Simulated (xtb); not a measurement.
**Energy and gradient calculation, with input and output: GeB2NH7**

The run: energy and gradient calculation of GeB2NH7, SMILES B[N](B)[GeH3]. Method and program: GFN2-xTB (xtb 6.7.1).

The geometry was optimised with GFN2-xTB.

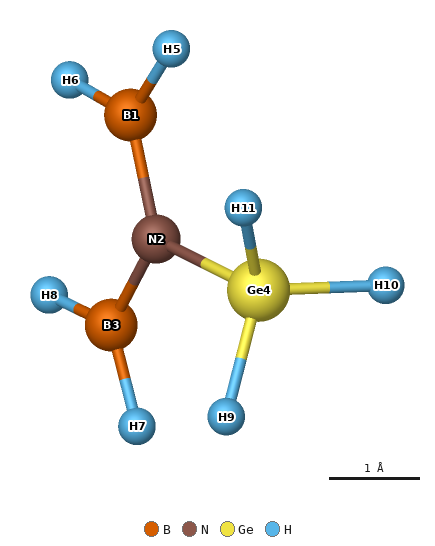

Figure 1. The structure as given in the input (ball-and-stick view, seen at a tilt; atoms are numbered from 1 in the order of the input). Sticks mark near contacts. Bond lengths as drawn: B–H 1.17 to 1.18 Å, B–N 1.42 Å, Ge–H 1.50 Å and Ge–N 1.87 Å.

### Input (struc.xyz)
```
11

B     -0.796100     1.055300     0.905970
N     -0.168900    -0.057290     0.291600
B     -0.342740    -1.385810     0.752200
Ge     0.875370     0.235690    -1.231470
H     -0.609050     2.128900     0.465950
H     -1.487410     0.898030     1.835660
H      0.201400    -2.260210     0.185940
H     -1.016810    -1.598630     1.683850
H      1.920560    -0.836180    -1.295680
H     -0.001950     0.165390    -2.449680
H      1.490940     1.597800    -1.123850
```

### File input.inp
```
$chrg 0
$spin 0
$end
```

Command:
```bash
xtb --grad --input input.inp --json -- struc.xyz > xtb.out
```

### Output
```
* xtb version 6.7.1
   ID    Z sym.   atoms
    1    5 B      1, 3
    2    7 N      2
    3   32 Ge     4
    4    1 H      5-11

           -------------------------------------------------
          |                Calculation Setup                |
           -------------------------------------------------

          program call               : xtb --grad --input input.inp --json -- struc.xyz
          coordinate file            : struc.xyz
          omp threads                :                     1

           -------------------------------------------------
          |                 G F N 2 - x T B                 |
           -------------------------------------------------

      * Hamiltonian:
        H0-scaling (s, p, d)           1.850000    2.230000    2.230000
        zeta-weighting                 0.500000
      * Dispersion:
        s8                             2.700000
        a1                             0.520000
        a2                             5.000000
        s9                             5.000000
      * Repulsion:
        kExp                           1.500000    1.000000
        rExp                           1.000000
      * Coulomb:
        alpha                          2.000000
        third order                    shell-resolved
        anisotropic                    true
        a3                             3.000000
        a5                             4.000000
        cn-shift                       1.200000
        cn-exp                         4.000000
        max-rad                        5.000000

          ...................................................
          :                      SETUP                      :
          :.................................................:
          :  # basis functions                  29          :
          :  # atomic orbitals                  28          :
          :  # shells                           16          :
          :  # electrons                        22          :
          :  max. iterations                   250          :
          :  Hamiltonian                  GFN2-xTB          :
          :  restarted?                      false          :
          :  GBSA solvation                  false          :
          :  PC potential                    false          :
          :  electronic temp.          300.0000000     K    :
          :  accuracy                    1.0000000          :
          :  -> integral cutoff          0.2500000E+02      :
          :  -> integral neglect         0.1000000E-07      :
          :  -> SCF convergence          0.1000000E-05 Eh   :
          :  -> wf. convergence          0.1000000E-03 e    :
          :  Broyden damping             0.4000000          :
          :  net charge                          0          :
          :  unpaired electrons                  0          :
          ...................................................

 iter      E             dE          RMSdq      gap      omega  full diag
   1    -10.6033902 -0.106034E+02  0.103E+01    5.46       0.0  T
   2    -10.8374660 -0.234076E+00  0.126E+01    2.82       1.0  T
   3    -11.0141660 -0.176700E+00  0.780E+00    3.88       1.0  T
   4    -10.9716942  0.424718E-01  0.396E+00    3.82       1.0  T
   5    -11.0353058 -0.636116E-01  0.460E-01    4.37       1.0  T
   6    -11.0353941 -0.883282E-04  0.327E-01    4.35       1.0  T
   7    -11.0355310 -0.136871E-03  0.796E-02    4.36       1.0  T
   8    -11.0355633 -0.323024E-04  0.233E-02    4.35       1.3  T
   9    -11.0355631  0.208819E-06  0.159E-02    4.34       1.9  T
  10    -11.0355651 -0.202869E-05  0.560E-03    4.34       5.4  T
  11    -11.0355652 -0.848498E-07  0.280E-03    4.34      10.8  T
  12    -11.0355652 -0.190111E-07  0.654E-04    4.34      46.1  T
  13    -11.0355652 -0.219027E-08  0.501E-04    4.34      60.2  T

   *** convergence criteria satisfied after 13 iterations ***

         #    Occupation            Energy/Eh            Energy/eV
      -------------------------------------------------------------
         1        2.0000           -0.6510257             -17.7153
       ...           ...                  ...                  ...
         5        2.0000           -0.4672519             -12.7146
         6        2.0000           -0.4638424             -12.6218
         7        2.0000           -0.4570247             -12.4363
         8        2.0000           -0.4397772             -11.9669
         9        2.0000           -0.4279491             -11.6451
        10        2.0000           -0.4108924             -11.1810
        11        2.0000           -0.4085329             -11.1167 (HOMO)
        12                         -0.2489183              -6.7734 (LUMO)
        13                         -0.1810340              -4.9262
        14                         -0.1557362              -4.2378
        15                         -0.1163861              -3.1670
        16                         -0.1124178              -3.0590
       ...                                ...                  ...
        28                          1.0840952              29.4997
      -------------------------------------------------------------
                  HL-Gap            0.1596146 Eh            4.3433 eV
             Fermi-level           -0.3287256 Eh           -8.9451 eV

 SCC (total)                   0 d,  0 h,  0 min,  0.004 sec
 SCC setup                      ...        0 min,  0.000 sec (  1.379%)
 Dispersion                     ...        0 min,  0.000 sec (  0.833%)
 classical contributions        ...        0 min,  0.000 sec (  0.165%)
 integral evaluation            ...        0 min,  0.000 sec ( 12.788%)
 iterations                     ...        0 min,  0.002 sec ( 58.252%)
 molecular gradient             ...        0 min,  0.001 sec ( 25.134%)
 printout                       ...        0 min,  0.000 sec (  1.189%)

         :::::::::::::::::::::::::::::::::::::::::::::::::::::
         ::                     SUMMARY                     ::
         :::::::::::::::::::::::::::::::::::::::::::::::::::::
         :: total energy             -10.929946412649 Eh    ::
         :: gradient norm              0.000704585502 Eh/a0 ::
         :: HOMO-LUMO gap              4.343334389566 eV    ::
         ::.................................................::
         :: SCC energy               -11.035558880431 Eh    ::
         :: -> isotropic ES            0.044278587137 Eh    ::
         :: -> anisotropic ES          0.006518438080 Eh    ::
         :: -> anisotropic XC          0.001984256602 Eh    ::
         :: -> dispersion             -0.006236839230 Eh    ::
         :: repulsion energy           0.105612467782 Eh    ::
         :: add. restraining           0.000000000000 Eh    ::
         :: total charge              -0.000000000000 e     ::
         :::::::::::::::::::::::::::::::::::::::::::::::::::::

           -------------------------------------------------
          |                Property Printout                |
           -------------------------------------------------

    * Orbital Energies and Occupations

         #    Occupation            Energy/Eh            Energy/eV
      -------------------------------------------------------------
         1        2.0000           -0.6510257             -17.7153
         2        2.0000           -0.5712901             -15.5456
         3        2.0000           -0.5157078             -14.0331
         4        2.0000           -0.4951339             -13.4733
         5        2.0000           -0.4672519             -12.7146
         6        2.0000           -0.4638424             -12.6218
         7        2.0000           -0.4570247             -12.4363
         8        2.0000           -0.4397772             -11.9669
         9        2.0000           -0.4279491             -11.6451
        10        2.0000           -0.4108924             -11.1810
        11        2.0000           -0.4085329             -11.1167 (HOMO)
        12                         -0.2489183              -6.7734 (LUMO)
        13                         -0.1810340              -4.9262
        14                         -0.1557362              -4.2378
        15                         -0.1163861              -3.1670
        16                         -0.1124178              -3.0590
        17                         -0.0190539              -0.5185
        18                          0.0321427               0.8746
        19                          0.0913457               2.4856
        20                          0.2500350               6.8038
        21                          0.3317767               9.0281
        22                          0.3369105               9.1678
       ...                                ...                  ...
        28                          1.0840952              29.4997
      -------------------------------------------------------------
                  HL-Gap            0.1596146 Eh            4.3433 eV
             Fermi-level           -0.3287256 Eh           -8.9451 eV

     #   Z          covCN         q      C6AA      α(0)
     1   5          2.792     0.272    17.287     6.950
     2   7          2.509    -0.273    27.096     7.730
     3   5          2.790     0.272    17.290     6.951
     4  32          3.768     0.156   168.522    23.301
     5   1          0.937    -0.113     6.026     3.838
     6   1          0.939    -0.105     5.748     3.748
     7   1          0.937    -0.113     6.028     3.838
     8   1          0.939    -0.105     5.753     3.750
     9   1          0.938     0.005     2.966     2.692
    10   1          0.937    -0.002     3.083     2.745
    11   1          0.938     0.005     2.962     2.691

 Mol. C6AA /au·bohr⁶  :       1704.959361
 Mol. C8AA /au·bohr⁸  :      63835.766680
 Mol. α(0) /au        :         68.234835

Wiberg/Mayer (AO) data.
largest (>0.10) Wiberg bond orders for each atom

 ---------------------------------------------------------------------------
     #   Z sym  total        # sym  WBO       # sym  WBO       # sym  WBO
 ---------------------------------------------------------------------------
     1   5      3.298 --     2      1.265     6      0.971     5      0.961
     2   7      3.570 --     3      1.265     1      1.265     4      0.901
     3   5      3.299 --     2      1.265     8      0.971     7      0.961
     4  32      3.519 --     2      0.901    10      0.844     9      0.844
                            11      0.844
     5   1      0.987 --     1      0.961
     6   1      0.989 --     1      0.971
     7   1      0.987 --     3      0.961
     8   1      0.989 --     3      0.971
     9   1      1.000 --     4      0.844
    10   1      1.000 --     4      0.844
    11   1      1.000 --     4      0.844
 ---------------------------------------------------------------------------

Topologies differ in total number of bonds
Writing topology from bond orders to xtbtopo.mol

molecular dipole:
                 x           y           z       tot (Debye)
 q only:        0.380       0.105      -0.518
   full:        0.233       0.069      -0.352       1.087
molecular quadrupole (traceless):
                xx          xy          yy          xz          yz          zz
 q only:        1.063       0.544      -1.886       0.283      -0.116       0.823
  q+dip:        0.923       0.286      -0.978       1.254       0.176       0.055
   full:        2.119       0.742      -2.629       2.530       0.270       0.509

           -------------------------------------------------
          | TOTAL ENERGY              -10.929946412649 Eh   |
          | GRADIENT NORM               0.000704585502 Eh/α |
          | HOMO-LUMO GAP               4.343334389566 eV   |
           -------------------------------------------------

------------------------------------------------------------------------
------------------------------------------------------------------------
 total:
 *  cpu-time:     0 d,  0 h,  0 min,  0.010 sec
 * ratio c/w:     1.000 speedup
 SCF:
 *  cpu-time:     0 d,  0 h,  0 min,  0.004 sec
 * ratio c/w:     1.000 speedup
```

### Standard error
```
normal termination of xtb
```

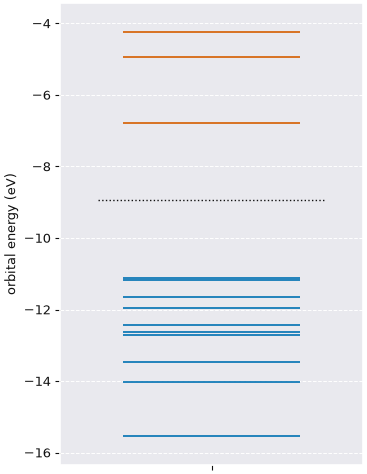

Figure 2. Orbital energies near the frontier; the dotted line parts filled from empty levels, and levels within 0.02 eV of each other stand side by side. Highest filled −11.12 eV, lowest empty −6.77 eV, 4.35 eV apart.

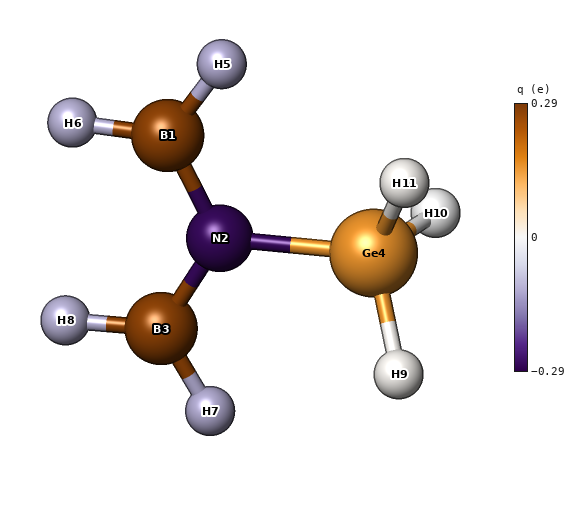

Figure 3. Mulliken charges, as the colour of each atom (ball-and-stick view, seen at a tilt; atoms are numbered from 1 in the order of the input). By element: B +0.27, N −0.27, Ge +0.16 and H −0.11 to +0.01 e.

### Key numbers

| quantity | value |
| --- | --- |
| outcome | converged |
| electrons treated | 22 |
| total energy | −10.929946 hartree |
| dispersion energy | −0.006237 hartree |
| basis functions | 29 |
| largest force | 0.023 eV/Å |
| HOMO | −11.12 eV |
| LUMO | −6.77 eV |
| dipole moment | 1.09 D |
| hardware | 1 thread of Arm Neoverse V2, 24 GiB of memory available, shared host |
| peak memory | 0.074 GiB |
